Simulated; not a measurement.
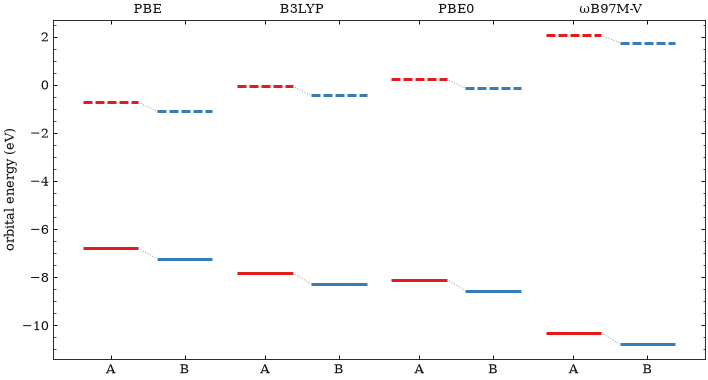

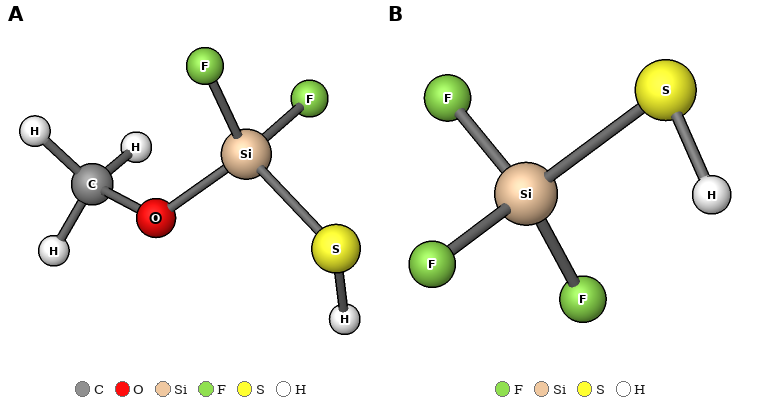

One change: A, CH₄F₂OSSi (SMILES CO[Si](F)(F)S), becomes B, SiHSF₃ (SMILES F[Si](F)(F)S). CH₃O (bound through O) on Si is replaced by F. HOMO (solid) and LUMO (dashed) computed in def2-TZVPP at PBE0-D4/def2-TZVP geometries, both minima by their frequencies, gas phase. Empty levels above zero depend strongly on the basis.

Q: What does the change do to HOMO and LUMO?

A: PBE: the HOMO falls by 0.43 eV, the LUMO falls by 0.36 eV, and the separation goes from 6.06 to 6.13 eV. B3LYP: the HOMO falls by 0.46 eV, the LUMO falls by 0.37 eV, and the separation goes from 7.74 to 7.84 eV. PBE0: the HOMO falls by 0.46 eV, the LUMO falls by 0.36 eV, and the separation goes from 8.32 to 8.42 eV. ωB97M-V: the HOMO falls by 0.46 eV, the LUMO falls by 0.31 eV, and the separation goes from 12.37 to 12.51 eV.

Q: Do the functionals agree on the effect?

A: They agree on the direction for both levels; the HOMO shift lies between −0.46 and −0.43 eV and the LUMO shift between −0.37 and −0.31 eV, while the separations themselves differ by up to 6.4 eV between functionals.

Caveats: one conformer of each flexible molecule.
